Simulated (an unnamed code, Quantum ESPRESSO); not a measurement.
# Work function of Pt(100), 5 layers, one monolayer of P on bridge sites, part 2 of 6

Aim: the work function of each face of Pt(100), 5 layers, one monolayer of P on bridge sites, and how it moves with functional, pseudopotentials and boundary condition.

Quantum ESPRESSO 7.5; plane-wave DFT, PBE, GBRV ultrasoft pseudopotentials; geometry and cross-check by the unnamed code with PAW datasets.

So far. Step 2 (Relaxation with the unnamed code): The relaxation lowers the energy by 25 meV an atom. Held were the atoms numbered 1, 2 and 3; the forces quoted are those on the free ones.

## 3. Ground state

The two faces differ, so the slab has a dipole. tefield with eamp = 0 and dipfield cancel the false field of the periodic images; the ramp (emaxpos, eopreg) must lie in the vacuum. pw.x drops all symmetry for this, which costs k-points.

Level of this step: plane-wave DFT, PBE, GBRV ultrasoft pseudopotentials (Quantum ESPRESSO 7.5).

The input, scf.in:

```
&control
  prefix = 'scf'
  outdir = './out'
  pseudo_dir = './pseudo'
  calculation = 'scf'
  tprnfor = .true.
  tefield = .true.
  dipfield = .true.
/
&system
  ibrav = 0
  nat = 6
  ntyp = 2
  ecutwfc = 40
  ecutrho = 200
  occupations = 'smearing'
  smearing = 'mv'
  degauss = 0.02
  edir = 3
  emaxpos = 0.97
  eopreg = 0.04
  eamp = 0.0
/
&electrons
  conv_thr = 1e-07
  mixing_beta = 0.4
  electron_maxstep = 120
  mixing_mode = 'local-TF'
/
ATOMIC_SPECIES
  Pt  195.0840  pt_pbe_v1.4.uspp.F.UPF
  P   30.9738  p_pbe_v1.5.uspp.F.UPF
CELL_PARAMETERS angstrom
  2.77185858230000 0.00000000000000 0.00000000000000
  0.00000000000000 2.77185858230000 0.00000000000000
  0.00000000000000 0.00000000000000 26.84000000000000
ATOMIC_POSITIONS crystal
  Pt  0.000000000000 0.000000000000 0.309239940400
  Pt  0.500000000000 0.500000000000 0.382265275700
  Pt  0.000000000000 0.000000000000 0.455290611000
  Pt  0.500000000000 0.500000000000 0.530884979819
  Pt  0.000000000000 0.000000000000 0.610046388341
  P   0.500000000000 0.000000000000 0.679875521063
K_POINTS automatic
  10 10 1 0 0 0
```

Command:

```sh
OMP_NUM_THREADS=1 mpirun -n 4 pw.x -nk 4 -in scf.in > scf.out
```

Output:

```text
Program PWSCF v.7.5 starts
[citation notice left out]

     Parallel version (MPI & OpenMP), running on       4 processor cores
     Number of MPI processes:                 4
     Threads/MPI process:                     1

     MPI processes distributed on     1 nodes
[...]
Current dimensions of program PWSCF are:
     Max number of different atomic species (ntypx) = 10
     Max number of k-points (npk) =  40000
     Max angular momentum in pseudopotentials (lmaxx) =  4
     Presently no symmetry can be used with electric field

     K-points division:     npool     =       4
     Subspace diagonalization in iterative solution of the eigenvalue problem:
     a serial algorithm will be used

     G-vector sticks info
     --------------------
     sticks:   dense  smooth     PW     G-vecs:    dense   smooth      PW
     Sum         437     349    109                66601    47617    8623

     Using Slab Decomposition

     bravais-lattice index     =            0
     lattice parameter (alat)  =       5.2381  a.u.
     unit-cell volume          =    1391.6219 (a.u.)^3
     number of atoms/cell      =            6
     number of atomic types    =            2
     number of electrons       =        85.00
     number of Kohn-Sham states=           52
     kinetic-energy cutoff     =      40.0000  Ry
     charge density cutoff     =     200.0000  Ry
     scf convergence threshold =      1.0E-07
     mixing beta               =       0.4000
     number of iterations used =            8  local-TF  mixing
     Exchange-correlation=  SLA  PW   PBX  PBC
                           (   1   4   3   4   0   0   0)

     celldm(1)=   5.238054  celldm(2)=   0.000000  celldm(3)=   0.000000
     celldm(4)=   0.000000  celldm(5)=   0.000000  celldm(6)=   0.000000

     crystal axes: (cart. coord. in units of alat)
               a(1) = (   1.000000   0.000000   0.000000 )
               a(2) = (   0.000000   1.000000   0.000000 )
               a(3) = (   0.000000   0.000000   9.683034 )

     reciprocal axes: (cart. coord. in units 2 pi/alat)
               b(1) = (  1.000000  0.000000  0.000000 )
               b(2) = (  0.000000  1.000000  0.000000 )
               b(3) = (  0.000000  0.000000  0.103273 )

     PseudoPot. # 1 for Pt read from file:
     ./pseudo/pt_pbe_v1.4.uspp.F.UPF
     Pseudo is Ultrasoft + core correction, Zval = 16.0
     Generated by new atomic code, or converted to UPF format
     Using radial grid of  985 points,  6 beta functions with:
                l(1) =   0
                l(2) =   0
                l(3) =   1
                l(4) =   1
                l(5) =   2
                l(6) =   2
     Q(r) pseudized with  8 coefficients,  rinner =    1.300   1.300   1.300
                                                       1.300   1.300

     PseudoPot. # 2 for P  read from file:
     ./pseudo/p_pbe_v1.5.uspp.F.UPF
     Pseudo is Ultrasoft + core correction, Zval =  5.0
     Generated by new atomic code, or converted to UPF format
     Using radial grid of  903 points,  6 beta functions with:
                l(1) =   0
                l(2) =   0
                l(3) =   1
                l(4) =   1
                l(5) =   2
                l(6) =   2
     Q(r) pseudized with  8 coefficients,  rinner =    1.300   1.300   1.300
                                                       1.300   1.300

     atomic species   valence    mass     pseudopotential
     Pt               16.00   195.08400     Pt( 1.00)
     P                 5.00    30.97380     P ( 1.00)

     No symmetry found

   Cartesian axes

     site n.     atom                  positions (alat units)
         1        Pt     tau(   1) = (   0.0000000   0.0000000   2.9943808  )
         2        Pt     tau(   2) = (   0.5000000   0.5000000   3.7014875  )
         3        Pt     tau(   3) = (   0.0000000   0.0000000   4.4085943  )
         4        Pt     tau(   4) = (   0.5000000   0.5000000   5.1405771  )
         5        Pt     tau(   5) = (   0.0000000   0.0000000   5.9070997  )
         6        P      tau(   6) = (   0.5000000   0.0000000   6.5832576  )

     number of k points=    52  Marzari-Vanderbilt smearing, width (Ry)=  0.0200
                       cart. coord. in units 2pi/alat
        k(    1) = (   0.0000000   0.0000000   0.0000000), wk =   0.0200000
        k(    2) = (   0.0000000   0.1000000   0.0000000), wk =   0.0400000
        k(    3) = (   0.0000000   0.2000000   0.0000000), wk =   0.0400000
        k(    4) = (   0.0000000   0.3000000   0.0000000), wk =   0.0400000
        k(    5) = (   0.0000000   0.4000000   0.0000000), wk =   0.0400000
        k(    6) = (   0.0000000  -0.5000000   0.0000000), wk =   0.0200000
        k(    7) = (   0.1000000   0.0000000   0.0000000), wk =   0.0400000
        k(    8) = (   0.1000000   0.1000000   0.0000000), wk =   0.0400000
        k(    9) = (   0.1000000   0.2000000   0.0000000), wk =   0.0400000
        k(   10) = (   0.1000000   0.3000000   0.0000000), wk =   0.0400000
[...]
k(   52) = (  -0.5000000  -0.5000000   0.0000000), wk =   0.0200000

     Dense  grid:    66601 G-vectors     FFT dimensions: (  24,  24, 240)

     Smooth grid:    47617 G-vectors     FFT dimensions: (  24,  24, 216)

     Initial potential from superposition of free atoms

     starting charge      82.4998, renormalised to      85.0000

     negative rho (up, down):  9.598E-01 0.000E+00

     Adding external electric field

     Computed dipole along edir(3) :
        Dipole               -1.7069 Ry au,         -4.3384 Debye
        Dipole field         -0.0154 Ry au,

        Potential amp.        1.5010 Ry
        Total length         48.6914 bohr

     Starting wfcs are   64 randomized atomic wfcs

     Self-consistent Calculation

     iteration #  1     ecut=    40.00 Ry     beta= 0.40
     Davidson diagonalization with overlap
     ethr =  1.00E-02,  avg # of iterations =  8.8

     negative rho (up, down):  1.174E+00 0.000E+00

     Adding external electric field

     Computed dipole along edir(3) :
        Dipole               10.4058 Ry au,         26.4490 Debye
        Dipole field          0.0940 Ry au,

        Potential amp.       -9.1506 Ry
        Total length         48.6914 bohr

[...]
negative rho (up, down):  8.951E-01 0.000E+00

[...]
Dipole                0.0587 Ry au,          0.1492 Debye
[...]
total energy              =   -1068.92394771 Ry
     estimated scf accuracy    <       0.00009310 Ry

     iteration # 77     ecut=    40.00 Ry     beta= 0.40
[...]
negative rho (up, down):  8.952E-01 0.000E+00

[...]
Dipole                0.0601 Ry au,          0.1528 Debye
[...]
total energy              =   -1068.92395272 Ry
     estimated scf accuracy    <       0.00026956 Ry

     iteration # 78     ecut=    40.00 Ry     beta= 0.40
[...]
negative rho (up, down):  8.952E-01 0.000E+00

[...]
Dipole                0.0597 Ry au,          0.1519 Debye
[...]
total energy              =   -1068.92395483 Ry
     estimated scf accuracy    <       0.00000033 Ry

     iteration # 79     ecut=    40.00 Ry     beta= 0.40
[...]
negative rho (up, down):  8.952E-01 0.000E+00

[...]
Dipole                0.0598 Ry au,          0.1519 Debye
[...]
total energy              =   -1068.92395500 Ry
     estimated scf accuracy    <       0.00000073 Ry

     iteration # 80     ecut=    40.00 Ry     beta= 0.40
[...]
negative rho (up, down):  8.952E-01 0.000E+00

[...]
Dipole                0.0600 Ry au,          0.1526 Debye
[...]
total energy              =   -1068.92395497 Ry
     estimated scf accuracy    <       0.00000023 Ry

     iteration # 81     ecut=    40.00 Ry     beta= 0.40
[...]
negative rho (up, down):  8.952E-01 0.000E+00

[...]
Dipole                0.0602 Ry au,          0.1530 Debye
[...]
total energy              =   -1068.92395495 Ry
     estimated scf accuracy    <       0.00000576 Ry

     iteration # 82     ecut=    40.00 Ry     beta= 0.40
[...]
negative rho (up, down):  8.952E-01 0.000E+00

[...]
Dipole                0.0604 Ry au,          0.1536 Debye
[...]
End of self-consistent calculation

          k = 0.0000 0.0000 0.0000 (  6007 PWs)   bands (ev):

   -47.2042 -46.9479 -46.9270 -46.7542 -46.7199 -46.7144 -46.7138 -46.6141
   -46.6107 -46.4492 -46.3967 -46.3776 -46.0741 -46.0728 -45.9935  -7.1609
    -3.5498  -2.2631  -1.1378  -0.7520  -0.3543  -0.2783   0.1446   0.7189
     1.4791   2.0537   2.3036   2.4562   2.6220   2.8052   3.2014   3.3670
     3.5984   3.9065   4.0671   4.1564   4.6396   4.9460   5.0597   5.1431
     5.2197   5.2971   5.7755   6.0789   6.1635   6.1805   7.3759  10.0424
    10.1138  10.2798  10.8715  11.5137

          k = 0.0000 0.1000 0.0000 (  5981 PWs)   bands (ev):

   -47.2016 -46.9429 -46.9250 -46.7795 -46.7613 -46.7097 -46.6969 -46.6366
   -46.6136 -46.4472 -46.4189 -46.3762 -46.0960 -46.0725 -45.9915  -7.0052
    -3.2959  -2.0495  -0.9687  -0.5855  -0.1732  -0.1028   0.3576   0.8709
     1.5714   2.1629   2.2884   2.5133   2.5159   2.8211   2.8558   3.0340
     3.6581   3.7495   4.1004   4.2431   4.5475   4.5621   4.7458   4.8731
     5.3112   5.4935   5.5506   5.9304   6.2490   6.4264   8.4150   8.6920
    10.3381  10.3886  11.0765  11.7355

          k = 0.0000 0.2000 0.0000 (  5985 PWs)   bands (ev):

   -47.1951 -46.9324 -46.9198 -46.8442 -46.8281 -46.7058 -46.6984 -46.6879
   -46.6127 -46.4772 -46.4428 -46.3727 -46.1561 -46.0684 -45.9865  -6.5563
    -2.5984  -1.5361  -0.6653  -0.2587   0.0931   0.5014   1.0216   1.4712
     1.8504   2.0389   2.1891   2.3907   2.5541   2.6625   2.7149   2.8483
     3.2390   3.3817   3.8150   4.0686   4.4132   4.4306   4.5932   4.5955
     5.1834   5.3861   5.5124   5.9191   6.2112   6.7005   7.6712   9.8798
    10.6840  10.9520  11.6410  12.3610

          k = 0.0000 0.3000 0.0000 (  5936 PWs)   bands (ev):

   -47.1874 -46.9322 -46.9211 -46.9133 -46.9031 -46.7600 -46.7072 -46.6832
   -46.6128 -46.5397 -46.4431 -46.3683 -46.2286 -46.0631 -45.9810  -5.8788
    -1.6705  -1.0738  -0.5230  -0.0319   0.3087   1.1508   1.2635   1.6666
     2.0190   2.1210   2.4558   2.5532   2.5966   2.7196   2.8816   2.8959
     2.9960   3.4667   3.5761   3.6092   4.1113   4.1751   4.8721   4.9733
     5.1101   5.2289   5.3816   5.9206   6.0485   6.4585   8.6711  11.0917
    11.1014  11.5287  11.8805  12.5778

          k = 0.0000 0.4000 0.0000 (  5924 PWs)   bands (ev):

   -47.1817 -46.9819 -46.9627 -46.9526 -46.9081 -46.7809 -46.7335 -46.6693
   -46.6145 -46.5814 -46.4444 -46.3647 -46.2857 -46.0590 -45.9770  -5.1420
    -0.9790  -0.9054  -0.5261   0.0195   0.3464   0.5582   1.5892   1.7662
     2.0356   2.1965   2.3451   2.6010   2.6100   2.6782   2.9390   3.1017
     3.2715   3.2990   3.8440   3.9163   4.3314   4.8354   4.8451   5.2126
     5.3613   5.7673   5.8534   5.9669   6.3286   6.9402   8.9832   9.6711
    10.7553  11.4811  12.1951  12.4843

          k = 0.0000-0.5000 0.0000 (  5886 PWs)   bands (ev):

   -47.1796 -47.0049 -46.9844 -46.9672 -46.9061 -46.7798 -46.7491 -46.6632
   -46.6158 -46.5946 -46.4451 -46.3633 -46.3070 -46.0574 -45.9754  -4.7688
    -0.9440  -0.8328  -0.6215   0.0151   0.2370   0.5911   1.7218   1.9280
     2.0225   2.0441   2.2140   2.5331   2.5623   2.5872   2.8926   3.2165
     3.3705   3.3714   3.7616   3.8464   4.8587   5.0829   5.0878   5.1301
     5.7772   5.9089   6.4734   6.4813   7.4576   7.6281   7.8569   7.9606
    10.3276  11.6514  12.1511  12.4343

[...]
the Fermi energy is     6.0088 ev

!    total energy              =   -1068.92395499 Ry
     estimated scf accuracy    <          3.8E-09 Ry
     smearing contrib. (-TS)   =      -0.00117813 Ry
     internal energy E=F+TS    =   -1068.92277686 Ry

     The total energy is F=E-TS. E is the sum of the following terms:
     one-electron contribution =  -10109.23358503 Ry
     hartree contribution      =    5081.42752047 Ry
     xc contribution           =    -290.32344333 Ry
     ewald contribution        =    4249.20669803 Ry
     electric field correction =       0.00003300 Ry

     convergence has been achieved in  82 iterations

     negative rho (up, down):  8.952E-01 0.000E+00

     Forces acting on atoms (cartesian axes, Ry/au):

     atom    1 type  1   force =     0.00000017    0.00000014   -0.00211448
     atom    2 type  1   force =    -0.00000000   -0.00000011   -0.01217130
     atom    3 type  1   force =    -0.00000008    0.00000002    0.01555876
     atom    4 type  1   force =    -0.00000021    0.00000011   -0.00082663
     atom    5 type  1   force =     0.00000017   -0.00000023    0.00108542
     atom    6 type  2   force =    -0.00000004    0.00000007   -0.00153176

     Total force =     0.019972     Total SCF correction =     0.000335

[...]
=------------------------------------------------------------------------------=
   JOB DONE.
=------------------------------------------------------------------------------=
[key lines of the parts left out:]
Dipole field          0.0005 Ry au,
```

Numbers from this step:

```
free energy             : -14543.4513 eV
Fermi energy            : 6.009 eV
dipole along the normal : 0.03198 e·Å
```

The run needed 82 iterations to bring the estimated error under 1e-07 Ry; the largest force on any atom, held or free, is 0.40 eV/Å.

## 4. Potential by pp.x

plot_num = 11 writes the bare and Hartree potential. It leaves out exchange and correlation, which fade slowly, so it flattens close to the surface.

The input, pot.in:

```
&inputpp
  prefix = 'scf'
  outdir = './out'
  filplot = 'pot.dat'
  plot_num = 11
/
```

Command:

```sh
OMP_NUM_THREADS=1 mpirun -n 4 pp.x -in pot.in > pot.out
```

Output:

```text
[banner, memory and clock lines left out]
Program POST-PROC v.7.5 starts

          URL

     ./out/scf.save/

     IMPORTANT: XC functional enforced from input :
     Exchange-correlation= PBE
                           (   1   4   3   4   0   0   0)
     Any further DFT definition will be discarded
     Please, verify this is what you really want

     negative rho (up, down):  8.952E-01 0.000E+00

     Adding external electric field

     Computed dipole along edir(3) :
        Dipole                0.0604 Ry au,          0.1536 Debye
        Dipole field          0.0005 Ry au,

        Potential amp.       -0.0532 Ry
        Total length         48.6914 bohr

     Calling punch_plot, plot_num =  11

     Adding external electric field

     Computed dipole along edir(3) :
        Dipole                0.0604 Ry au,          0.1536 Debye
        Dipole field          0.0005 Ry au,

        Potential amp.       -0.0532 Ry
        Total length         48.6914 bohr

     Writing data to file  pot.dat
     Message from routine chdens:
     namelist plot not found or invalid, exiting
```

Numbers from this step:

| Quantity | Value |
| --- | --- |
| work function of the upper face | 4.919 eV |
| slope of the potential above | 4.62e-5 eV/Å |
| upper vacuum line continued to the top atoms, over the Fermi level | 4.919 eV |
| work function of the lower face | 5.672 eV |
| slope of the potential below | -8.53e-5 eV/Å |
| lower vacuum line continued to the bottom atoms, over the Fermi level | 5.672 eV |

The potential energy, planar mean oscillates, so the rows of the table below give means over windows of 2.01 Å about each position, cut where the curve ends. Its maxima inside the range that stand out by 2 % of the span (Å: eV): 9.3: -2.33, 11.3: -2.76, 13.2: -1.83, 15.3: -1.12, 17.3: -2.61. Its minima: 8.3: -20.9, 10.3: -21.3, 12.2: -21.3, 14.2: -21.1, 16.3: -21.3, 18.2: -16.5.

Electrostatic potential energy of an electron, with the sawtooth; zero at the Fermi level. The potential energy, planar mean by z; means over each step:

```
z (Å)  potential energy, planar mean (eV)
 1.00                                5.66
 3.01                                5.67
 5.02                                5.65
 7.03                               0.160
 9.04                               -12.3
11.05                               -12.6
13.06                               -11.7
15.07                               -10.7
17.08                               -11.9
19.09                               -3.24
21.10                                4.88
23.11                                4.92
25.12                                4.92
```

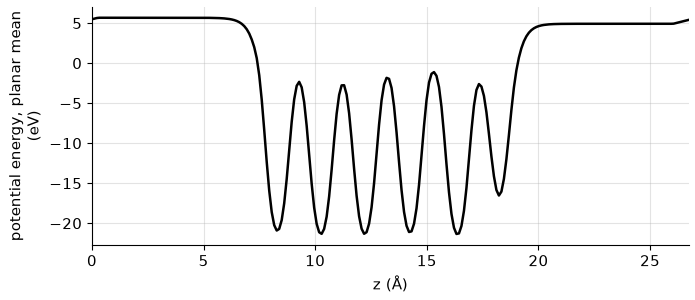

Potential energy, planar mean against z.

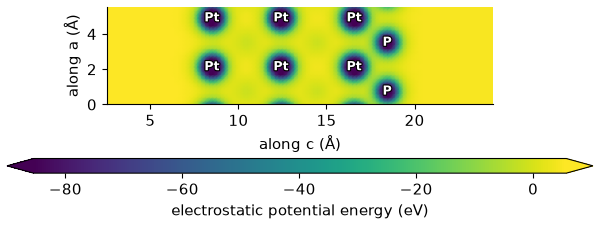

Electrostatic potential energy in the ca plane at fractional y = 0.000, with atoms of Pt and P within 0.2 Å of it. With pseudopotentials it is smooth inside the atoms' cores, unlike the true potential. The map starts off the cell's origin, so that atoms lie inside it. The far vacuum is left out of the map.

The vacuum is flat to 0.1 meV/Å, so its level is well defined. Inside the slab the curve depends on the local part of the pseudopotentials; only the vacuum level has a meaning of its own.

## 5. Planar and running averages

average.x takes the planar mean and smooths it over a window of one repeat.

The input, avg.in:

```
1
pot.dat
1.0
548
3
3.7038632043
```

Command:

```sh
OMP_NUM_THREADS=1 average.x < avg.in > avg.out
```

Output:

```text
[banner, memory and clock lines left out]
Program AVERAGE v.7.5 starts

          URL

     Reading header from file  pot.dat
     Reading data from file  pot.dat
     Output written to file avg.dat

[...]
```

Numbers from this step:

| Item | Value |
| --- | --- |
| average.x's running mean inside the slab, on the run's own zero | -6.362 eV |
| mean potential by an exact Fourier window inside the slab, on the run's own zero | -6.360 eV |

The potential energy (planar mean) oscillates, so the rows of the table below give means over windows of 2.01 Å about each position, cut where the curve ends. Its maxima inside the range that stand out by 2 % of the span (Å: eV): 9.3: -2.34, 11.3: -2.65, 13.2: -1.78, 15.3: -1.13, 17.3: -2.61. Its minima: 8.3: -20.9, 10.3: -21.3, 12.2: -21.3, 14.3: -21.2, 16.4: -21.4, 18.2: -16.5.

Electrostatic potential energy of an electron, with the sawtooth; zero at the Fermi level; window 1.9600 Å. Potential energy against z; means over each step:

```
z (Å)  planar mean (eV)  running mean (eV)
 1.00              5.66               5.61
 3.01              5.67               5.67
 5.02              5.65               5.62
 7.03             0.160              -1.01
 9.04             -12.3              -11.9
11.05             -12.6              -12.4
13.06             -11.7              -11.8
15.07             -10.7              -11.1
17.08             -11.9              -11.2
19.09             -3.25              -2.64
21.10              4.88               4.80
23.11              4.92               4.92
25.12              4.92               4.96
```

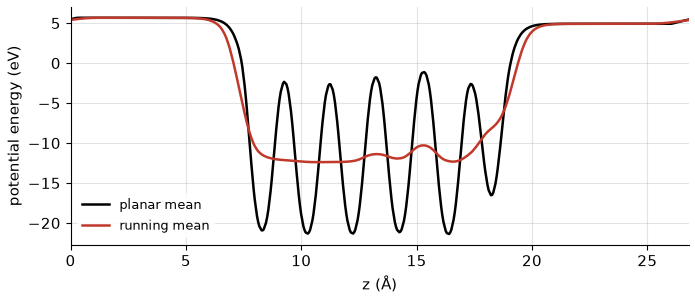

Potential energy against z.

Where the running mean is not flat inside, average.x's window, rounded to the grid, doesn't match the spacings there.

(Continued in part 3 of 6.)

[Logs are printed without paths, hosts, clocks, repeated set-up lines and the standing remarks that a program may print on its own settings, such as how far it seeks lower states.]

[Hosts, paths, dates, database ids (printed as entryN), source tags and the programs' standing remarks are cut or masked in the printed files.]

[Maps of the electrostatic potential energy from the unnamed code leave out the sawtooth potential of an applied field or a dipole correction, so their vacuum need not be flat; planar profiles and work functions include it.]
